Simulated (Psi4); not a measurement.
# CH6FNSSi: energy and gradient calculation

CH6FNSSi, SMILES NC(F)([SiH3])S, computed with HF/cc-pVDZ, RHF (Psi4 1.11).

The geometry comes from this level: PBE0-D4/def2-TZVP.

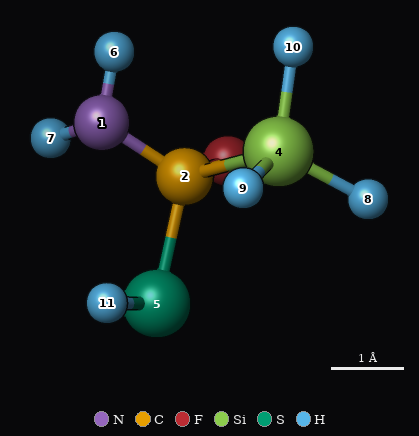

Fig. 1: The input geometry (ball-and-stick view, seen at a tilt; atoms are numbered from 1 in the order of the input). Bond lengths as drawn: C–F 1.42 Å, C–N 1.40 Å, C–S 1.83 Å, C–Si 1.91 Å, H–N 1.01 Å, H–S 1.34 Å and H–Si 1.48 to 1.49 Å.

## Input (calc.py)
```python
import psi4

psi4.set_memory(1600000000)
psi4.set_num_threads(1)
psi4.set_output_file('output.dat', False)

mol = psi4.geometry("""
0 1
N     -0.255900     0.937900     1.111700
C      0.048700     0.532000    -0.191700
F      1.057800     1.325800    -0.790200
Si     0.626800    -1.285500    -0.288300
S     -1.378700     0.805600    -1.303800
H      0.510600     0.799900     1.757600
H     -0.603600     1.888400     1.155800
H      1.130100    -1.552400    -1.654400
H     -0.525900    -2.161600     0.032800
H      1.708200    -1.499600     0.713800
H     -2.252900     0.152500    -0.522700
units angstrom
symmetry c1
""")

options = {'basis': 'cc-pVDZ', 'reference': 'rhf', 'scf_type': 'df', 'diis': False, 'scf_initial_accelerator': 'none', 'maxiter': 80}
psi4.set_options(options)

energy_value = psi4.gradient('scf')
print('gradient / Eh bohr^-1')
print(energy_value.np.round(6))
```

Run as:
```bash
python calc.py
```

## The program's output
```
Psi4 1.11 release

gradient() will perform analytic gradient computation.

   => Loading Basis Set <=

    Name: CC-PVDZ
    Role: ORBITAL
    Keyword: BASIS

         ---------------------------------------------------------
                                   SCF
                              RHF Reference
                        1 Threads,   1525 MiB Core
         ---------------------------------------------------------

  ==> Geometry <==

    Molecular point group: c1
    Full point group: C1

    Geometry (in Angstrom), charge = 0, multiplicity = 1:

       Center              X                  Y                   Z               Mass
    ------------   -----------------  -----------------  -----------------  -----------------
         N           -0.170490857571     0.648644999327     1.562180282348    14.003074004430
         C            0.134109142429     0.242744999327     0.258780282348    12.000000000000
         F            1.143209142429     1.036544999327    -0.339719717652    18.998403162730
         SI           0.712209142429    -1.574755000673     0.162180282348    27.976926534650
         S           -1.293290857571     0.516344999327    -0.853319717652    31.972071174400
         H            0.596009142429     0.510644999327     2.208080282348     1.007825032230
         H           -0.518190857571     1.599144999327     1.606280282348     1.007825032230
         H            1.215509142429    -1.841655000673    -1.203919717652     1.007825032230
         H           -0.440490857571    -2.450855000673     0.483280282348     1.007825032230
         H            1.793609142429    -1.788855000673     1.164280282348     1.007825032230
         H           -2.167490857571    -0.136755000673    -0.072219717652     1.007825032230

  Running in c1 symmetry.

  Rotational constants: A =      0.12173  B =      0.08029  C =      0.06941 [cm^-1]
  Rotational constants: A =   3649.41077  B =   2407.06566  C =   2080.98005 [MHz]
  Nuclear repulsion =  307.606974284243336

  Charge       = 0
  Multiplicity = 1
  Electrons    = 58
  Nalpha       = 29
  Nbeta        = 29

  ==> Algorithm <==

  SCF Algorithm Type is DF.
  DIIS disabled.
  MOM disabled.
  Fractional occupation disabled.
  Guess Type is SAD.
  Energy threshold   = 1.00e-08
  Density threshold  = 1.00e-08
  Integral threshold = 1.00e-12

  ==> Primary Basis <==

  Basis Set: CC-PVDZ
    Blend: CC-PVDZ
    Number of shells: 52
    Number of basis functions: 108
    Number of Cartesian functions: 113
    Spherical Harmonics?: true
    Max angular momentum: 2

   => Loading Basis Set <=

    Name: (CC-PVDZ AUX)
    Role: JKFIT
    Keyword: DF_BASIS_SCF

  ==> Integral Setup <==

  DFHelper Memory: AOs need 0.054 GiB; user supplied 1.118 GiB.
  SCF_SUBTYPE=INCORE selected. In-core MEM_DF algorithm will be used.
  Using in-core AOs.

  ==> MemDFJK: Density-Fitted J/K Matrices <==

    J tasked:                   Yes
    K tasked:                   Yes
    wK tasked:                   No
    Memory [MiB]:              1144
    Algorithm:                 Core
    Schwarz Cutoff:           1E-12
    Mask sparsity (%):       0.0171
    Fitting Condition:        1E-10

   => Auxiliary Basis Set <=

  Basis Set: (CC-PVDZ AUX)
    Blend: CC-PVDZ-JKFIT
    Number of shells: 198
    Number of basis functions: 572
    Number of Cartesian functions: 653
    Spherical Harmonics?: true
    Max angular momentum: 3

  Minimum eigenvalue in the overlap matrix is 5.2277780551E-03.
  Reciprocal condition number of the overlap matrix is 1.0514398304E-03.
    Using symmetric orthogonalization.

  ==> Pre-Iterations <==

  SCF Guess: Superposition of Atomic Densities via on-the-fly atomic UHF (no occupation information).

   -------------------------
    Irrep   Nso     Nmo
   -------------------------
     A        108     108
   -------------------------
    Total     108     108
   -------------------------

  ==> Iterations <==

                           Total Energy        Delta E     RMS |[F,P]|

   @DF-RHF iter SAD:  -881.05726495240458   -8.81057e+02   0.00000e+00
   @DF-RHF iter   1:  -881.58342996429496   -5.26165e-01   4.00764e-03
   @DF-RHF iter   2:  -881.68065321434244   -9.72233e-02   1.92852e-03
   @DF-RHF iter   3:  -881.69514648756422   -1.44933e-02   1.05773e-03
   @DF-RHF iter   4:  -881.69868573632277   -3.53925e-03   6.45786e-04
   @DF-RHF iter   5:  -881.69981006169132   -1.12433e-03   3.98886e-04
   @DF-RHF iter   6:  -881.70021070730866   -4.00646e-04   2.57319e-04
   @DF-RHF iter   7:  -881.70036779080851   -1.57083e-04   1.67782e-04
   @DF-RHF iter   8:  -881.70043230580939   -6.45150e-05   1.12014e-04
   @DF-RHF iter   9:  -881.70046022548013   -2.79197e-05   7.53987e-05
   @DF-RHF iter  10:  -881.70047263538231   -1.24099e-05   5.13700e-05
   @DF-RHF iter  11:  -881.70047831150976   -5.67613e-06   3.51643e-05
   @DF-RHF iter  12:  -881.70048094474009   -2.63323e-06   2.42094e-05
   @DF-RHF iter  13:  -881.70048218379532   -1.23906e-06   1.67067e-05
   @DF-RHF iter  14:  -881.70048277080093   -5.87006e-07   1.15592e-05
   @DF-RHF iter  15:  -881.70048305074840   -2.79947e-07   8.00659e-06
   @DF-RHF iter  16:  -881.70048318467332   -1.33925e-07   5.55223e-06
   @DF-RHF iter  17:  -881.70048324893685   -6.42635e-08   3.85215e-06
   @DF-RHF iter  18:  -881.70048327981647   -3.08796e-08   2.67396e-06
   @DF-RHF iter  19:  -881.70048329467772   -1.48613e-08   1.85652e-06
   @DF-RHF iter  20:  -881.70048330183010   -7.15238e-09   1.28924e-06
   @DF-RHF iter  21:  -881.70048330527879   -3.44869e-09   8.95373e-07
   @DF-RHF iter  22:  -881.70048330693862   -1.65983e-09   6.21881e-07
   @DF-RHF iter  23:  -881.70048330774080   -8.02174e-10   4.31937e-07
   @DF-RHF iter  24:  -881.70048330812563   -3.84830e-10   3.00015e-07
   @DF-RHF iter  25:  -881.70048330831264   -1.87015e-10   2.08385e-07
   @DF-RHF iter  26:  -881.70048330840257   -8.99263e-11   1.44740e-07
   @DF-RHF iter  27:  -881.70048330844463   -4.20641e-11   1.00532e-07
   @DF-RHF iter  28:  -881.70048330846612   -2.14868e-11   6.98265e-08
   @DF-RHF iter  29:  -881.70048330847544   -9.32232e-12   4.84986e-08
   @DF-RHF iter  30:  -881.70048330848078   -5.34328e-12   3.36848e-08
   @DF-RHF iter  31:  -881.70048330848556   -4.77485e-12   2.33956e-08
   @DF-RHF iter  32:  -881.70048330848476    7.95808e-13   1.62492e-08
   @DF-RHF iter  33:  -881.70048330848613   -1.36424e-12   1.12856e-08
   @DF-RHF iter  34:  -881.70048330848522    9.09495e-13   7.83813e-09
  Energy and wave function converged.

  ==> Post-Iterations <==

    Orbital Energies [Eh]
    ---------------------

    Doubly Occupied:

       1A    -91.962268     2A    -68.791984     3A    -26.281847
       4A    -15.577894     5A    -11.366269     6A     -8.966346
       7A     -6.648132     8A     -6.646805     9A     -6.644423
      10A     -6.142309    11A     -4.248162    12A     -4.248045
      13A     -4.248011    14A     -1.591835    15A     -1.226443
      16A     -1.012706    17A     -0.857019    18A     -0.755524
      19A     -0.706065    20A     -0.691944    21A     -0.660196
      22A     -0.649092    23A     -0.547301    24A     -0.524668
      25A     -0.491705    26A     -0.487133    27A     -0.447214
      28A     -0.438935    29A     -0.367256

    Virtual:

      30A      0.137671    31A      0.170568    32A      0.180918
      33A      0.188735    34A      0.199028    35A      0.213433
      36A      0.236688    37A      0.261177    38A      0.311870
      39A      0.385238    40A      0.411899    41A      0.438182
      42A      0.482301    43A      0.526584    44A      0.558548
      45A      0.563194    46A      0.574198    47A      0.611243
      48A      0.626059    49A      0.634558    50A      0.687537
      51A      0.698775    52A      0.728855    53A      0.735698
      54A      0.772805    55A      0.800787    56A      0.828958
      57A      0.852677    58A      0.889973    59A      0.911208
      60A      0.973245    61A      1.009268    62A      1.057629
      63A      1.074369    64A      1.107083    65A      1.109846
      66A      1.150843    67A      1.181325    68A      1.240849
      69A      1.260983    70A      1.370634    71A      1.423608
      72A      1.466594    73A      1.476637    74A      1.511569
      75A      1.560639    76A      1.632893    77A      1.664157
      78A      1.686612    79A      1.717323    80A      1.750831
      81A      1.769311    82A      1.788079    83A      1.834775
      84A      1.865183    85A      1.878850    86A      1.938154
      87A      1.954712    88A      1.967744    89A      2.042400
      90A      2.092427    91A      2.127292    92A      2.142919
      93A      2.278112    94A      2.315166    95A      2.337625
      96A      2.375040    97A      2.390179    98A      2.778198
      99A      2.802018   100A      2.852009   101A      2.903093
     102A      3.171598   103A      3.343417   104A      4.011906
     105A      4.014535   106A      4.195491   107A      4.227622
     108A      4.469639

    Final Occupation by Irrep:
              A
    DOCC [    29 ]
    NA   [    29 ]
    NB   [    29 ]

  @DF-RHF Final Energy:  -881.70048330848522

   => Energetics <=

    Nuclear Repulsion Energy =            307.6069742842433357
    One-Electron Energy =               -1832.1598555582399968
    Two-Electron Energy =                 642.8523979655114999
    Total Energy =                       -881.7004833084852180

Computation Completed

Properties will be evaluated at   0.000000,   0.000000,   0.000000 [a0]

Properties computed using the SCF density matrix

 Multipole Moments:

 ------------------------------------------------------------------------------------
     Multipole            Electronic (a.u.)      Nuclear  (a.u.)        Total (a.u.)
 ------------------------------------------------------------------------------------

 L = 1.  Multiply by 2.5417464519 to convert [e a0] to [Debye]
 Dipole X            :          0.4726727           -0.6475520           -0.1748792
 Dipole Y            :          4.5675963           -4.8518530           -0.2842567
 Dipole Z            :         -3.3741978            4.2209988            0.8468010
 Magnitude           :                                                    0.9101959

 ------------------------------------------------------------------------------------

	total time  =          4 seconds =       0.07 minutes

         ------------------------------------------------------------
                                   SCF GRAD
         ------------------------------------------------------------

  ==> Geometry <==

    Molecular point group: c1
    Full point group: C1

    Geometry (in Angstrom), charge = 0, multiplicity = 1:

       Center              X                  Y                   Z               Mass
    ------------   -----------------  -----------------  -----------------  -----------------
         N           -0.170490857571     0.648644999327     1.562180282348    14.003074004430
         C            0.134109142429     0.242744999327     0.258780282348    12.000000000000
         F            1.143209142429     1.036544999327    -0.339719717652    18.998403162730
         SI           0.712209142429    -1.574755000673     0.162180282348    27.976926534650
         S           -1.293290857571     0.516344999327    -0.853319717652    31.972071174400
         H            0.596009142429     0.510644999327     2.208080282348     1.007825032230
         H           -0.518190857571     1.599144999327     1.606280282348     1.007825032230
         H            1.215509142429    -1.841655000673    -1.203919717652     1.007825032230
         H           -0.440490857571    -2.450855000673     0.483280282348     1.007825032230
         H            1.793609142429    -1.788855000673     1.164280282348     1.007825032230
         H           -2.167490857571    -0.136755000673    -0.072219717652     1.007825032230

  Nuclear repulsion =  307.606974284243336

  ==> Basis Set <==

  Basis Set: CC-PVDZ
    Blend: CC-PVDZ
    Number of shells: 52
    Number of basis functions: 108
    Number of Cartesian functions: 113
    Spherical Harmonics?: true
    Max angular momentum: 2

  ==> DFJKGrad: Density-Fitted SCF Gradients <==

    Gradient:                    1
    J tasked:                  Yes
    K tasked:                  Yes
    wK tasked:                  No
    Integrals threads:           1
    Memory [MiB]:             1144
    Schwarz Cutoff:          1E-12
    Fitting Condition:       1E-10

   => Auxiliary Basis Set <=

  Basis Set: (CC-PVDZ AUX)
    Blend: CC-PVDZ-JKFIT
    Number of shells: 198
    Number of basis functions: 572
    Number of Cartesian functions: 653
    Spherical Harmonics?: true
    Max angular momentum: 3

  -Total Gradient:
     Atom            X                  Y                   Z
    ------   -----------------  -----------------  -----------------
       1        0.000625115293    -0.004704071332    -0.007631665860
       2       -0.007533777406    -0.006405280156     0.007691042728
       3        0.006775346331     0.005808633496    -0.006662686306
       4       -0.004072013925     0.004518224197     0.000300101739
       5        0.004947366822    -0.000428622884    -0.000418589189
       6        0.004316228597    -0.003613489230     0.004913045444
       7       -0.005114529157     0.005916002592    -0.000405436938
       8       -0.000103984191     0.000387032067    -0.000258606299
       9       -0.000073777112     0.000117141983    -0.000079319575
      10        0.000026997044    -0.000031845750     0.000117726423
      11        0.000207027717    -0.001563724985     0.002434387839

	total time  =          1 seconds =       0.02 minutes
```

## Standard output
```
gradient / Eh bohr^-1
[[ 6.250e-04 -4.704e-03 -7.632e-03]
 [-7.534e-03 -6.405e-03  7.691e-03]
 [ 6.775e-03  5.809e-03 -6.663e-03]
 [-4.072e-03  4.518e-03  3.000e-04]
 [ 4.947e-03 -4.290e-04 -4.190e-04]
 [ 4.316e-03 -3.613e-03  4.913e-03]
 [-5.115e-03  5.916e-03 -4.050e-04]
 [-1.040e-04  3.870e-04 -2.590e-04]
 [-7.400e-05  1.170e-04 -7.900e-05]
 [ 2.700e-05 -3.200e-05  1.180e-04]
 [ 2.070e-04 -1.564e-03  2.434e-03]]
```

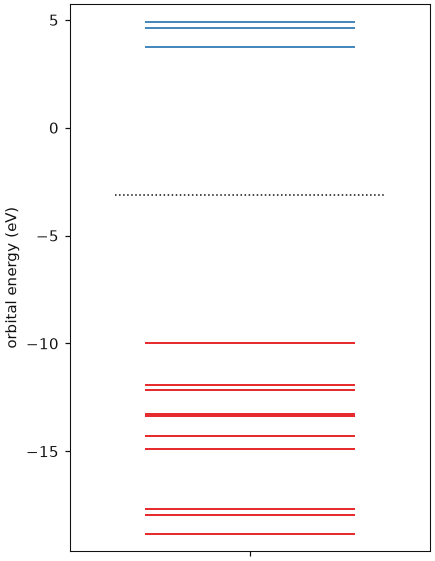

Fig. 2: Orbital energies near the frontier; the dotted line parts filled from empty levels, and levels within 0.02 eV of each other stand side by side. Highest filled −9.99 eV, lowest empty 3.75 eV, 13.74 eV apart.

## Results in brief

- outcome: converged
- total energy: −881.700483 hartree
- basis functions: 108
- largest force: 0.644 eV/Å
- HOMO: −9.99 eV
- LUMO: 3.75 eV
- dipole moment: 2.31 D
- hardware: 1 thread of AMD EPYC (Zen 3), 24 GiB of memory available, shared host
- wall time: 6.9 s
- peak memory: 0.27 GiB
